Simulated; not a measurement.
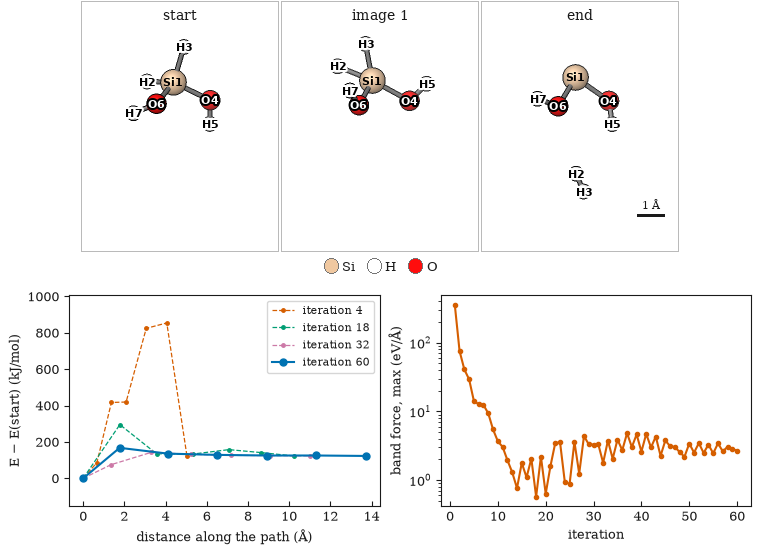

A nudged-elastic-band calculation for SiH₄O₂. Images are numbered from 0 (start) to 6 (end). The plot follows the band through its iterations. A ball-and-stick model, seen at a tilt.

Theory: RKS B3LYP-D4/def2-mTZVP.

Input
```yaml
crystal:
  periodic: [false, false, false]
  atoms:
    - { symbol: Si, position_ang: [0.122284, -0.029748, 0.103664] }
    - { symbol: H, position_ang: [0.011766, 0.046612, 1.583261] }
    - { symbol: H, position_ang: [1.520178, 0.007261, -0.35409] }
    - { symbol: O, position_ang: [-0.569409, 1.28012, -0.623747] }
    - { symbol: H, position_ang: [-1.506979, 1.448463, -0.472142] }
    - { symbol: O, position_ang: [-0.586777, -1.445025, -0.386574] }
    - { symbol: H, position_ang: [-0.986563, -2.004084, 0.288228] }
basis:
  gaussian: { orbitals: def2-mTZVP }
hamiltonian:
  xc: b3lyp
  dispersion: d4
neb:
  order_check: false
  images: 5
  f_tol: 0.03
  max_iterations: 60
  final_atoms:
    - { symbol: Si, position_ang: [-1.87057151, -0.37352299, -1.01639229] }
    - { symbol: H, position_ang: [1.43526021, -0.01586971, 0.97855827] }
    - { symbol: H, position_ang: [2.00773541, 0.40742999, 1.19166063] }
    - { symbol: O, position_ang: [-1.31151205, 1.17965158, -0.87532084] }
    - { symbol: H, position_ang: [-0.55658359, 1.34269028, -0.28857097] }
    - { symbol: O, position_ang: [-0.79299372, -1.14153888, 0.02049974] }
    - { symbol: H, position_ang: [-0.90683475, -2.09524128, 0.12816546] }
  initial_path:
    images:
      - { positions_ang: [[0.122284, -0.029748, 0.103664], [0.011766, 0.046612, 1.583261], [1.520178, 0.007261, -0.35409], [-0.569409, 1.28012, -0.623747], [-1.506979, 1.448463, -0.472142], [-0.586777, -1.445025, -0.386574], [-0.986563, -2.004084, 0.288228]] }
      - { positions_ang: [[0.08140038, -0.01969215, 0.06812729], [0.34555148, 0.03126726, 1.49274453], [1.542648, 0.00556574, -0.07571546], [-0.64610848, 1.3103236, -0.60001705], [-1.59108711, 1.34523955, -0.56974233], [-0.65641019, -1.42037175, -0.44277615], [-1.07149407, -1.94873325, 0.26597916]] }
      - { positions_ang: [[0.04051676, -0.0096363, 0.03259058], [0.67933695, 0.01592252, 1.40222807], [1.56511799, 0.00387047, 0.20265908], [-0.72280796, 1.34052721, -0.5762871], [-1.67519523, 1.24201609, -0.66734267], [-0.72604337, -1.39571851, -0.4989783], [-1.15642514, -1.89338249, 0.24373033]] }
      - { positions_ang: [[-0.00036686, 0.00041956, -0.00294613], [1.01312243, 0.00057778, 1.3117116], [1.58758799, 0.00217521, 0.48103362], [-0.79950744, 1.37073081, -0.55255714], [-1.75930334, 1.13879264, -0.764943], [-0.79567656, -1.37106526, -0.55518045], [-1.24135621, -1.83803174, 0.22148149]] }
      - { positions_ang: [[-0.62376841, -0.12422796, -0.34076151], [1.15383502, -0.00490472, 1.20066049], [1.72763713, 0.13726014, 0.71790929], [-0.97017565, 1.30703773, -0.66014504], [-1.35839676, 1.20675852, -0.60615232], [-0.79478228, -1.29455647, -0.36328705], [-1.12984906, -1.92376825, 0.19037615]] }
      - { positions_ang: [[-1.24716996, -0.24887547, -0.6785769], [1.29454762, -0.01038721, 1.08960938], [1.86768627, 0.27234506, 0.95478496], [-1.14084385, 1.24334465, -0.76773294], [-0.95749017, 1.2747244, -0.44736164], [-0.793888, -1.21804767, -0.17139366], [-1.0183419, -2.00950476, 0.15927081]] }
      - { positions_ang: [[-1.87057151, -0.37352299, -1.01639229], [1.43526021, -0.01586971, 0.97855827], [2.00773541, 0.40742999, 1.19166063], [-1.31151205, 1.17965158, -0.87532084], [-0.55658359, 1.34269028, -0.28857097], [-0.79299372, -1.14153888, 0.02049974], [-0.90683475, -2.09524128, 0.12816546]] }
```

Launched with:
```bash
dft run input.yaml --threads 2 --pin off --max-ram 3072MiB --backend cpu --events-out ev --progress --plain --runs-dir out
```

Did the band converge, and can the barrier be trusted?

The result isn't final. The band hadn't converged when the run stopped after 60 iterations. The largest component of the band force went from 360 to 2.7 eV/Å. The barrier read from it is provisional: over the last two iterations the highest image moved from 170.4 kJ/mol to 167.8 kJ/mol. The first iteration put the highest image at 6902.5 kJ/mol. The energy climbs by 167.8 kJ/mol to image 1 and then falls by 44.7 kJ/mol, so the end point sits at +123.2 kJ/mol.

The B3LYP-D4/def2-mTZVP path search behind this (7 atoms in its input) lasted 5.4 min of wall time on 2 threads of Arm Neoverse V2, with a peak memory of 0.15 GiB. The host was shared, so the time is rough. The program was a development build.
